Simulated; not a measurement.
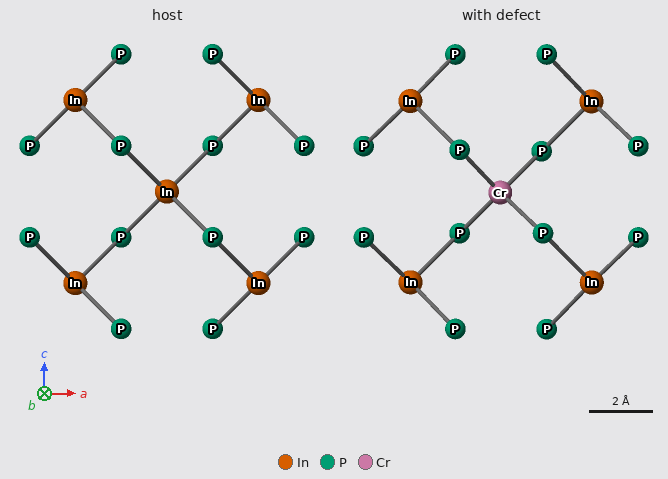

Left: perfect InP. Right: the same region with one point defect, after relaxing the atoms in a supercell of 64 sites. The picture is a ball-and-stick view of the atoms within 5.4 Å of one point, in a slice 4.2 Å thick across the line of sight, seen along the b axis.

These are results of an electronic-structure code, DFT, PBEsol, PAW, plane waves, not measurements. (plane-wave cutoff 420 eV; k-point mesh 1 × 1 × 1; mesh shifted by (0.25, 0.25, 0.25); collinear spin) Fermi-Dirac smearing of 0.01 eV. A uniform background neutralises the charged cell. The axes drawn are those of the host's conventional cell.

> What kind of defect was made?

An indium atom is replaced by chromium.

The charge state of the cell is +1.

> What does the relaxation do around it?

In the host the In atom has 4 P at 2.55 Å; the Cr atom ends with 4 P at 2.30 Å. Of the host's atoms, a phosphorus atom moves furthest from its site, by 0.29 Å. The cell's net moment is 2.00 μB.

Limits of the set-up: the cell is charged, on a uniform background, and energies carry no finite-size correction.

The PBEsol relaxation behind this (64 atoms in its input) took 8.4 s (wall time) on one NVIDIA GB200 GPU, with 8 threads of Arm Neoverse V2. The command was `dft run in.yaml --threads 8 --pin off --max-ram 118750MiB --runs-dir r --events-out ev --progress --plain --backend cuda --devices 0, --max-vram 170GiB`. The machine was shared, and the program was a development build.
